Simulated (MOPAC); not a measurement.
# C$_{6}$H$_{12}$ (charge +1): geometry relaxation (part 1 of 2)

C$_{6}$H$_{12}$ (cis-3-Methyl-2-pentene), charge +1, multiplicity 2, computed with PM6-ORG, unrestricted, dispersion built in (MOPAC 23.2.5).

The geometry was optimised with PM6-ORG.

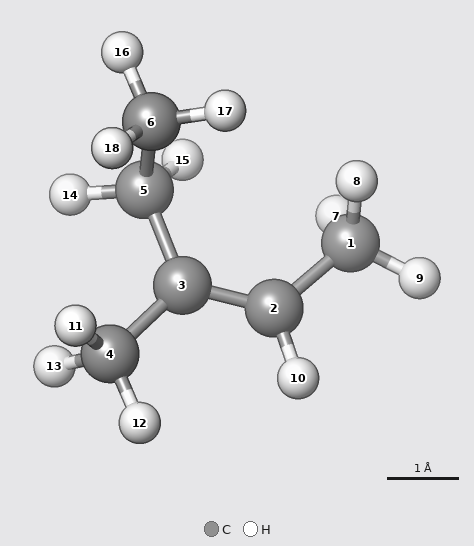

**Figure 1.** The structure as given in the input (ball-and-stick view, seen at a tilt; atoms are numbered from 1 in the order of the input).

**Input file (c6h12.mop)**
```
pm6-org cycles=300 disp charge=1 gnorm=0.05 uhf doublet aux(precision=9) threads=1
C6H12 charge 1

C      1.090345 +1     1.664845 +1     0.983203 +1
C      1.342627 +1     0.365457 +1     0.288801 +1
C      0.432797 +1    -0.298144 +1    -0.433176 +1
C      0.747561 +1    -1.618580 +1    -1.070804 +1
C     -0.977555 +1     0.183792 +1    -0.633063 +1
C     -1.863984 +1    -0.271945 +1     0.534264 +1
H      0.738314 +1     2.437259 +1     0.287003 +1
H      0.317749 +1     1.558094 +1     1.756315 +1
H      1.994183 +1     2.047026 +1     1.468918 +1
H      2.346865 +1    -0.034241 +1     0.413018 +1
H      0.095087 +1    -2.404928 +1    -0.668773 +1
H      1.782650 +1    -1.943161 +1    -0.911116 +1
H      0.583584 +1    -1.583525 +1    -2.154996 +1
H     -1.395070 +1    -0.191463 +1    -1.582741 +1
H     -1.021324 +1     1.282754 +1    -0.725401 +1
H     -2.898970 +1     0.051072 +1     0.384785 +1
H     -1.523186 +1     0.148755 +1     1.487754 +1
H     -1.870459 +1    -1.363683 +1     0.632577 +1
```

Run on 1 thread of Intel Xeon (Granite Rapids), 128 GiB of memory available, shared host.

Command:
```bash
mopac c6h12.mop
```

**Output**
```
MOPAC v23.2.5
PM6-ORG CALCULATION RESULTS

 *  PM6-ORG    - The PM6-ORG Hamiltonian to be used
 *  DOUBLET    - SPIN STATE DEFINED AS A DOUBLET
 *  UHF        - UNRESTRICTED HARTREE-FOCK CALCULATION
 *
 *
 *
 *                 CHARGE ON SYSTEM = +1
 *
 *
 *
 *  THREADS=1  - MULTI-THREADING NOT USED
 *  CYCLES=    - DO A MAXIMUM OF 300 STEPS
 *  GNORM      - EXIT WHEN GRADIENT NORM DROPS BELOW 0.050
 *  AUX        - OUTPUT AUXILIARY INFORMATION
 *  DISP       - PRINT DISPERSION AND HYDROGEN BOND ENERGIES
pm6-org cycles=300 disp charge=1 gnorm=0.05 uhf doublet aux(precision=9) threads=1
 C6H12 charge 1

   ATOM   CHEMICAL          X               Y               Z
  NUMBER   SYMBOL      (ANGSTROMS)     (ANGSTROMS)     (ANGSTROMS)

     1       C          1.09034500  *   1.66484500  *   0.98320300  *
     2       C          1.34262700  *   0.36545700  *   0.28880100  *
     3       C          0.43279700  *  -0.29814400  *  -0.43317600  *
     4       C          0.74756100  *  -1.61858000  *  -1.07080400  *
     5       C         -0.97755500  *   0.18379200  *  -0.63306300  *
     6       C         -1.86398400  *  -0.27194500  *   0.53426400  *
     7       H          0.73831400  *   2.43725900  *   0.28700300  *
     8       H          0.31774900  *   1.55809400  *   1.75631500  *
     9       H          1.99418300  *   2.04702600  *   1.46891800  *
    10       H          2.34686500  *  -0.03424100  *   0.41301800  *
    11       H          0.09508700  *  -2.40492800  *  -0.66877300  *
    12       H          1.78265000  *  -1.94316100  *  -0.91111600  *
    13       H          0.58358400  *  -1.58352500  *  -2.15499600  *
    14       H         -1.39507000  *  -0.19146300  *  -1.58274100  *
    15       H         -1.02132400  *   1.28275400  *  -0.72540100  *
    16       H         -2.89897000  *   0.05107200  *   0.38478500  *
    17       H         -1.52318600  *   0.14875500  *   1.48775400  *
    18       H         -1.87045900  *  -1.36368300  *   0.63257700  *

          CARTESIAN COORDINATES

    NO.       ATOM           X           Y           Z

     1         C          1.0903      1.6648      0.9832
     2         C          1.3426      0.3655      0.2888
     3         C          0.4328     -0.2981     -0.4332
     4         C          0.7476     -1.6186     -1.0708
     5         C         -0.9776      0.1838     -0.6331
     6         C         -1.8640     -0.2719      0.5343
     7         H          0.7383      2.4373      0.2870
     8         H          0.3177      1.5581      1.7563
     9         H          1.9942      2.0470      1.4689
    10         H          2.3469     -0.0342      0.4130
    11         H          0.0951     -2.4049     -0.6688
    12         H          1.7827     -1.9432     -0.9111
    13         H          0.5836     -1.5835     -2.1550
    14         H         -1.3951     -0.1915     -1.5827
    15         H         -1.0213      1.2828     -0.7254
    16         H         -2.8990      0.0511      0.3848
    17         H         -1.5232      0.1488      1.4878
    18         H         -1.8705     -1.3637      0.6326

           Empirical Formula: C6 H12  =    18 atoms

      MOLECULAR POINT GROUP   :   C1

 DOUBLET STATE CALCULATION

          UHF CALCULATION, NO. OF ALPHA ELECTRONS =   18
                           NO. OF BETA  ELECTRONS =   17

          Geometry optimization using EF

          DIAGONAL MATRIX USED AS START HESSIAN
```

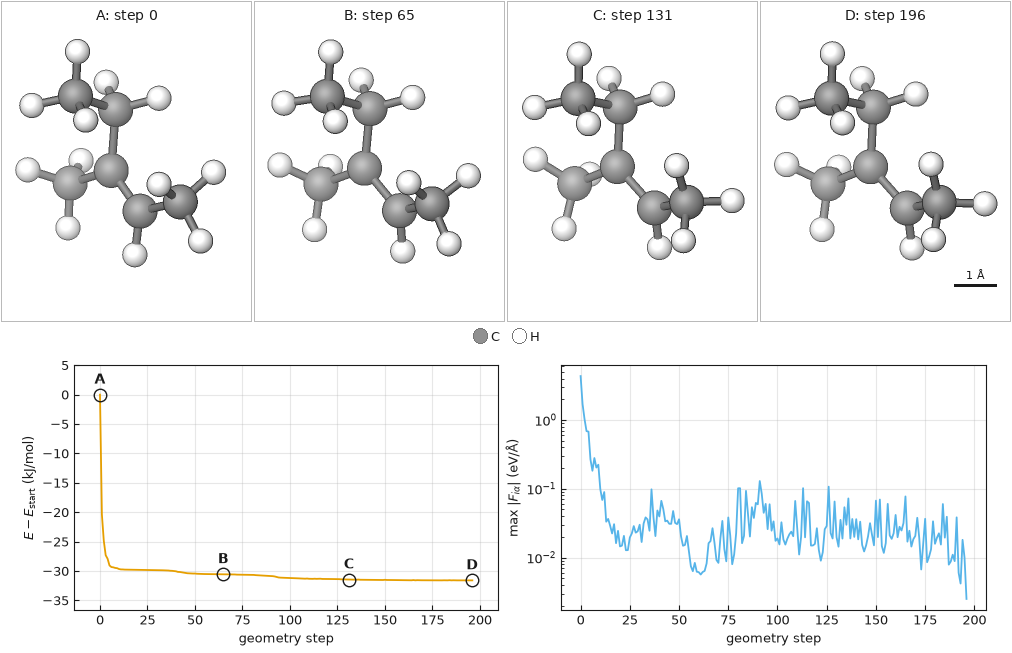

**Figure 2.** Frames of the relaxation (ball-and-stick view, seen at a tilt) above the curves, on which the letters mark them (steps are counted from 0).

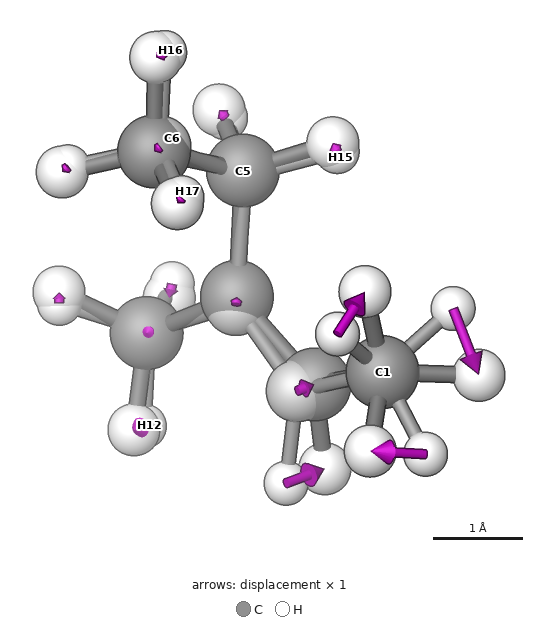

**Figure 3.** Start (faint) and end (solid) with the displacements as pink arrows, at true length (ball-and-stick view, seen at a tilt). The two geometries are laid on each other by the best rigid fit. The energy falls by 31.6 kJ/mol in 196 geometry steps. Largest force component: 4.3 eV/Å at the start, 0.0025 eV/Å at the end. The atom that moves furthest after the best rigid fit is H7 (0.81 Å). By element the largest moves are H 0.81 Å, C 0.24 Å. Among the contacts that change: C2–C3 1.338 → 1.424 Å, C1–C2 1.495 → 1.458 Å, C3–C4 1.500 → 1.467 Å, C3–C5 1.504 → 1.480 Å. Among the angles that change: C2–C1–H8 111.2° → 116.3°, H7–C1–H9 107.5° → 102.5°, C4–C3–C5 115.0° → 118.9°. (Atoms are counted from 1 in the order of the input.)

```
 CYCLE:     1 TIME:   0.004 TIME LEFT:  2.00D  GRAD.:   206.534 HEAT:  186.3070
 CYCLE:     2 TIME:   0.008 TIME LEFT:  2.00D  GRAD.:    88.979 HEAT:  181.4404
 CYCLE:     3 TIME:   0.000 TIME LEFT:  2.00D  GRAD.:    52.198 HEAT:  180.3713
 CYCLE:     4 TIME:   0.004 TIME LEFT:  2.00D  GRAD.:    39.354 HEAT:  179.7818
 CYCLE:     5 TIME:   0.004 TIME LEFT:  2.00D  GRAD.:    31.585 HEAT:  179.6390
 CYCLE:     6 TIME:   0.004 TIME LEFT:  2.00D  GRAD.:    13.477 HEAT:  179.3662
 CYCLE:     7 TIME:   0.004 TIME LEFT:  2.00D  GRAD.:     9.652 HEAT:  179.3013
 CYCLE:     8 TIME:   0.000 TIME LEFT:  2.00D  GRAD.:    12.943 HEAT:  179.2899
 CYCLE:     9 TIME:   0.004 TIME LEFT:  2.00D  GRAD.:    12.151 HEAT:  179.2651
 CYCLE:    10 TIME:   0.000 TIME LEFT:  2.00D  GRAD.:    11.628 HEAT:  179.2557
[... 177 lines of further cycles ...]
 CYCLE:   188 TIME:   0.004 TIME LEFT:  2.00D  GRAD.:     0.442 HEAT:  178.7606
 CYCLE:   189 TIME:   0.004 TIME LEFT:  2.00D  GRAD.:     0.389 HEAT:  178.7596
 CYCLE:   190 TIME:   0.000 TIME LEFT:  2.00D  GRAD.:     0.548 HEAT:  178.7598
 CYCLE:   191 TIME:   0.004 TIME LEFT:  2.00D  GRAD.:     0.418 HEAT:  178.7598
 CYCLE:   192 TIME:   0.000 TIME LEFT:  2.00D  GRAD.:     1.534 HEAT:  178.7621
 CYCLE:   193 TIME:   0.004 TIME LEFT:  2.00D  GRAD.:     0.238 HEAT:  178.7597
 CYCLE:   194 TIME:   0.000 TIME LEFT:  2.00D  GRAD.:     0.244 HEAT:  178.7596
 CYCLE:   195 TIME:   0.004 TIME LEFT:  2.00D  GRAD.:     0.599 HEAT:  178.7595
 CYCLE:   196 TIME:   0.004 TIME LEFT:  2.00D  GRAD.:     0.508 HEAT:  178.7598
 CYCLE:   197 TIME:   0.000 TIME LEFT:  2.00D  GRAD.:     0.095 HEAT:  178.7595

 HEAT OF FORMATION IS ESSENTIALLY STATIONARY

 -------------------------------------------------------------------------------
 pm6-org cycles=300 disp charge=1 gnorm=0.05 uhf doublet aux(precision=9) threads=1
 C6H12 charge 1

     GEOMETRY OPTIMISED USING EIGENVECTOR FOLLOWING (EF).
     SCF FIELD WAS ACHIEVED

                              PM6-ORG CALCULATION

          FINAL HEAT OF FORMATION =        178.75952 KCAL/MOL =     747.92985 KJ/MOL

          TOTAL ENERGY            =     -20486.41969 KCAL/MOL = ELECTRONIC ENERGY + CORE-CORE REPULSION
          ENERGY OF ATOMS         =      20676.30560 KCAL/MOL
                              SUM =        189.88591 KCAL/MOL
          DISPERSION ENERGY       =        -31.04226 KCAL/MOL
          H - H CORRECTION ENERGY =         19.91588 KCAL/MOL
                              SUM =        178.75952 KCAL/MOL = FINAL HEAT OF FORMATION

          TOTAL ENERGY            =       -888.37524 EV
          ELECTRONIC ENERGY       =      -4208.82044 EV
          CORE-CORE REPULSION     =       3320.44520 EV
          COSMO AREA              =        144.10 SQUARE ANGSTROMS
          COSMO VOLUME            =        137.60 CUBIC ANGSTROMS

          GRADIENT NORM           =          0.09519          =       0.02244 PER ATOM
          IONIZATION POTENTIAL    =         15.767691 EV
          ALPHA SOMO LUMO (EV)    =        -15.768 -6.145
          BETA  SOMO LUMO (EV)    =        -17.324 -7.594
          NO. OF ALPHA ELECTRONS  =         18
          NO. OF BETA  ELECTRONS  =         17
          MOLECULAR WEIGHT        =         84.1608         POINT GROUP:  C1

          MOLECULAR DIMENSIONS (Angstroms)

            Atom       Atom       Distance
            H    11    H     7     5.34507
            H    16    H    12     5.07638
            H     9    H    14     3.21226

          SCF CALCULATIONS        =        223

          WALL-CLOCK TIME         =      0.527 SECONDS
          COMPUTATION TIME        =      0.505 SECONDS

   ATOM   CHEMICAL          X               Y               Z
  NUMBER   SYMBOL      (ANGSTROMS)     (ANGSTROMS)     (ANGSTROMS)

     1       C          1.10712259  *   1.64207007  *   1.01708868  *
     2       C          1.37037646  *   0.50578983  *   0.14251046  *
     3       C          0.37408442  *  -0.29256467  *  -0.48928047  *
     4       C          0.73661914  *  -1.62861670  *  -0.97547429  *
     5       C         -1.02196370  *   0.17260109  *  -0.64827272  *
     6       C         -1.84136877  *  -0.33392498  *   0.56140313  *
     7       H          1.51923596  *   2.56604945  *   0.55976601  *
     8       H          0.05075127  *   1.82551692  *   1.27489693  *
     9       H          1.69023538  *   1.55730509  *   1.95528127  *
    10       H          2.42608151  *   0.25696992  *  -0.03054867  *
    11       H         -0.02749372  *  -2.38803908  *  -0.71868537  *
    12       H          1.72075050  *  -2.00259609  *  -0.64608931  *
    13       H          0.73996697  *  -1.64594417  *  -2.08454023  *
    14       H         -1.48006966  *  -0.21792942  *  -1.58055703  *
    15       H         -1.10892962  *   1.27534434  *  -0.71311048  *
    16       H         -2.88768222  *  -0.01851083  *   0.44068189  *
    17       H         -1.48755381  *   0.08813814  *   1.51082832  *
    18       H         -1.84389503  *  -1.43018556  *   0.63086023  *

                             CARTESIAN COORDINATES

   1    C        1.107122594     1.642070074     1.017088685
   2    C        1.370376459     0.505789830     0.142510460
   3    C        0.374084419    -0.292564674    -0.489280465
   4    C        0.736619142    -1.628616701    -0.975474286
   5    C       -1.021963699     0.172601087    -0.648272715
   6    C       -1.841368767    -0.333924981     0.561403132
   7    H        1.519235964     2.566049449     0.559766014
   8    H        0.050751266     1.825516916     1.274896934
   9    H        1.690235376     1.557305087     1.955281265
  10    H        2.426081510     0.256969924    -0.030548668
  11    H       -0.027493723    -2.388039081    -0.718685367
  12    H        1.720750499    -2.002596093    -0.646089312
  13    H        0.739966968    -1.645944169    -2.084540233
  14    H       -1.480069655    -0.217929420    -1.580557028
  15    H       -1.108929617     1.275344340    -0.713110485
  16    H       -2.887682221    -0.018510831     0.440681890
  17    H       -1.487553806     0.088138139     1.510828322
  18    H       -1.843895026    -1.430185556     0.630860227

           Empirical Formula: C6 H12  =    18 atoms

      MOLECULAR POINT GROUP   :   C1

          ALPHA EIGENVALUES
 -32.05588 -30.45947 -29.80370 -27.53189 -26.44217 -24.08007 -22.75738 -21.92273
 -21.10150 -20.36415 -19.94813 -19.42465 -19.11796 -18.85594 -18.63673 -17.60389
 -17.35566 -15.76769  -6.14549  -2.60358  -1.80198  -1.64100  -1.08393  -0.73821
   0.12323   0.78298   0.87372   0.90138   0.97048   1.09733   1.11011   1.19500
   1.31615   1.83682   2.08317   2.15224

           BETA EIGENVALUES
 -31.87825 -30.31338 -29.69328 -27.26953 -26.31309 -23.92497 -22.63862 -21.71584
 -20.43139 -20.27426 -19.59432 -19.27819 -19.02834 -18.72145 -18.45918 -17.52490
 -17.32352  -7.59402  -4.33869  -2.43882  -1.58065  -1.43423  -0.83054  -0.67429
   0.29602   0.87980   0.90584   0.98590   1.04350   1.12960   1.14160   1.22030
   1.36648   1.84415   2.09143   2.16965

              NET ATOMIC CHARGES AND DIPOLE CONTRIBUTIONS

  ATOM NO.   TYPE          CHARGE      No. of ELECS.   s-Pop       p-Pop
    1          C          -0.218137        4.2181     0.98287     3.23527
    2          C           0.137498        3.8625     1.10500     2.75751
    3          C           0.284779        3.7152     1.11802     2.59720
    4          C          -0.248929        4.2489     0.98962     3.25931
    5          C          -0.169828        4.1698     1.01033     3.15950
    6          C          -0.128703        4.1287     0.98064     3.14806
    7          H           0.139309        0.8607     0.86069
    8          H           0.106893        0.8931     0.89311
    9          H           0.135105        0.8649     0.86489
   10          H           0.106949        0.8931     0.89305
   11          H           0.135549        0.8645     0.86445
   12          H           0.113933        0.8861     0.88607
   13          H           0.142962        0.8570     0.85704
   14          H           0.115390        0.8846     0.88461
   15          H           0.104393        0.8956     0.89561
   16          H           0.098653        0.9013     0.90135
   17          H           0.068548        0.9315     0.93145
   18          H           0.075636        0.9244     0.92436
 DIPOLE           X         Y         Z       TOTAL
 POINT-CHG.     1.804     0.225    -0.327     1.847
 HYBRID         0.231     0.015    -0.170     0.287
 SUM            2.035     0.240    -0.497     2.109

          ATOMIC ORBITAL ELECTRON POPULATIONS

     Atom    s        px        py        pz
    1  C   0.98287   1.13394   1.02693   1.07441
    2  C   1.10500   1.04549   0.88755   0.82447
    3  C   1.11802   0.97488   0.94710   0.67523
    4  C   0.98962   1.13812   1.00958   1.11161
    5  C   1.01033   0.96140   1.11108   1.08701
    6  C   0.98064   1.07037   1.08832   0.98937
    7  H   0.86069
    8  H   0.89311
    9  H   0.86489
   10  H   0.89305
   11  H   0.86445
   12  H   0.88607
   13  H   0.85704
   14  H   0.88461
   15  H   0.89561
   16  H   0.90135
   17  H   0.93145
   18  H   0.92436

                    (SZ)    =    0.500000
                    (S**2)  =    0.754189

          ATOMIC ORBITAL SPIN POPULATIONS

    Atom   Total    s     px     py     pz
         Atomic
    1  C -0.0256 -0.007 -0.005 -0.003 -0.010
    2  C  0.5729  0.016  0.023  0.229  0.305
    3  C  0.3415  0.006  0.040  0.038  0.257
    4  C -0.0113 -0.004 -0.002 -0.015  0.009
    5  C -0.0163 -0.004 -0.009 -0.003 -0.000
    6  C  0.0388  0.006  0.015  0.004  0.013
    7  H  0.0426  0.043
    8  H  0.0014  0.001
    9  H  0.0269  0.027
   10  H -0.0247 -0.025
   11  H  0.0138  0.014
   12  H  0.0012  0.001
   13  H  0.0329  0.033
   14  H  0.0044  0.004
   15  H  0.0038  0.004
   16  H  0.0015  0.001
   17  H -0.0020 -0.002
   18  H -0.0019 -0.002

 *                    *
 * JOB ENDED NORMALLY *
 *                    *

 TOTAL JOB TIME:             0.53 SECONDS

 == MOPAC DONE ==
```
